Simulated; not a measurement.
# Bands of 1T-SnSe₂ bilayer along high-symmetry lines

1T-SnSe₂ bilayer, with a = 3.828 Å in the plane. The plot shows bands taken from a PBE calculation by the program (a plane-wave cutoff of 420 eV and 12 × 12 × 1 k-points). Zero is the top of the valence band.

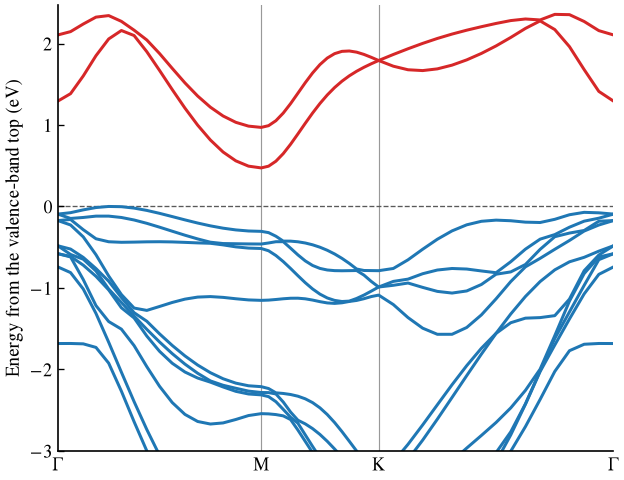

Along this path the valence-band top lies between Γ and M (about 25 % of the way from Γ) and the conduction-band bottom at M. The gap between them is 0.47 eV and indirect; the smallest vertical gap is 0.78 eV, at M. Spin–orbit coupling is left out.

| point | highest filled (eV) | lowest empty (eV) | difference (eV) |
| --- | --- | --- | --- |
| Γ | −0.09 | 1.29 | 1.39 |
| M | −0.31 | 0.47 | 0.78 |
| K | −0.79 | 1.79 | 2.58 |

Cost of the run (SCF, bands and DOS, PBE-D3(BJ), SnSe2, 6 atoms, k-mesh 12×12×1, cutoff 420 eV): 20 s of wall time on 4 threads of Intel Xeon 6975P-C (Granite Rapids), shared host.
